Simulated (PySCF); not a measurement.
# C7H8BFO (SMILES FBc1occc1C1CC1): what the fields show

Input file:

```
{"job": {"kind": "nmr", "xc": "PBE0", "basis": "pcSseg-1"}, "charge": 0, "multiplicity": 1}
F     -1.201607     2.716973    -0.909924
B     -2.040006     1.689723    -0.922703
C     -1.551077     0.310881    -0.489503
O     -2.433075    -0.736518    -0.503020
C     -1.786871    -1.822385    -0.092333
C     -0.484619    -1.543774     0.201381
C     -0.315768    -0.162418    -0.050812
C      0.910438     0.618232     0.115285
C      1.862925     0.279569     1.235466
C      2.245843    -0.022300    -0.172910
H     -3.137143     1.903137    -1.277080
H     -2.341672    -2.739969    -0.044199
H      0.252624    -2.237610     0.549905
H      0.804121     1.663568    -0.136860
H      1.602984    -0.541775     1.885718
H      2.353063     1.097045     1.741446
H      2.249691    -1.052224    -0.495632
H      3.001389     0.586165    -0.645881
```

Run with:

```sh
OMP_NUM_THREADS=1 python probes_run.py task.json out
```

Geometry: GFN2-xTB.

Level of theory: PBE0/pcSseg-1, SCF density, gas phase, non-relativistic (PySCF).

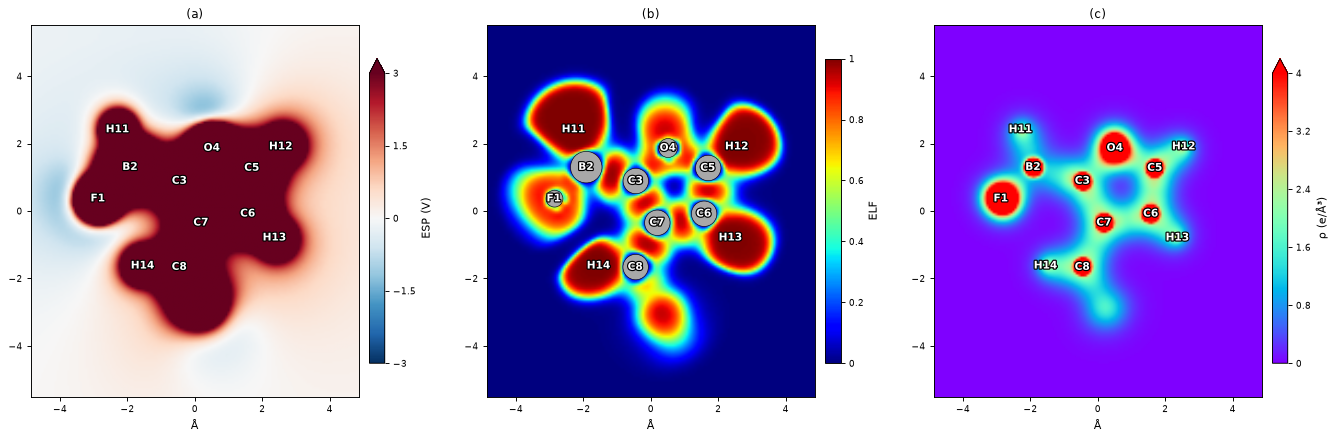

Figure 1. (a) molecular electrostatic potential; (b) ELF; (c) electron density on the plane of atoms C5, C6 and C7. Grey discs cover the atomic cores in the ELF map.

What does the map show?

Atoms in the plane: F, B, C, O and H.
B–F (1.33 Å): ρ at the midpoint is about 2.2 e/Å³; the ELF peaks at about 0.85 between the atoms; a shared but strongly polarised pair.
C–O (1.33 Å): ρ at the midpoint is about 2.5 e/Å³; the ELF peaks at about 0.90 between the atoms: a polar covalent bond.
C–C (1.36 Å): ρ at the midpoint is about 2.2 e/Å³; the ELF peaks at about 0.95 between the atoms (localised, covalent bonding).
C–B (1.53 Å): the density is about 1.5 e/Å³ at the midpoint; the ELF peaks at about 1 between the atoms; localised, covalent bonding.
C–H (1.07 Å): ρ at the midpoint is about 2 e/Å³; the ELF climbs to about 1 towards the hydrogen, as it does in any bond to H (a covalent bond by its length).
The ELF also peaks beside F1 and O4, away from the bonds: lone-pair regions.
In this plane, outside the dense part of the molecule, the potential is most negative (−1.2 V) near O4.

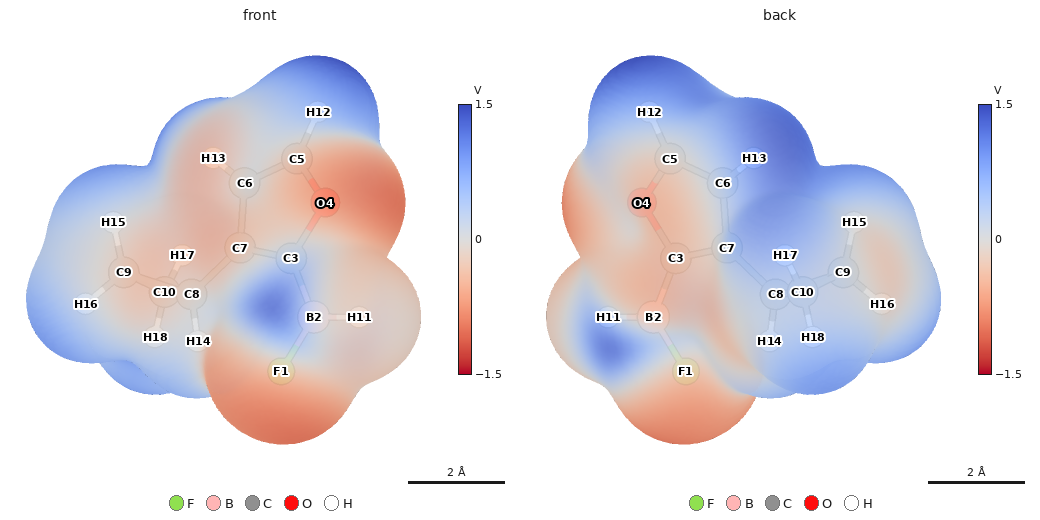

Figure 2. The molecular electrostatic potential painted on the density surface at 0.002 e/bohr³, seen from the front and from behind; the colour scale runs from red (negative) to blue (positive).

Describe the electrostatic potential map.

The most negative region (about −1.0 V) lies over F1 and O4, the most positive (about +1.4 V) over H12.

How polar is the molecule by this calculation?

Its dipole moment is 2.62 D.

Run time: the PBE0/pcSseg-1 NMR shielding run behind this (18 atoms in its input) took 87 s (wall time) on one thread of Arm Neoverse N1, with a peak memory of 0.94 GiB. The host was shared with other jobs, which can slow a run.
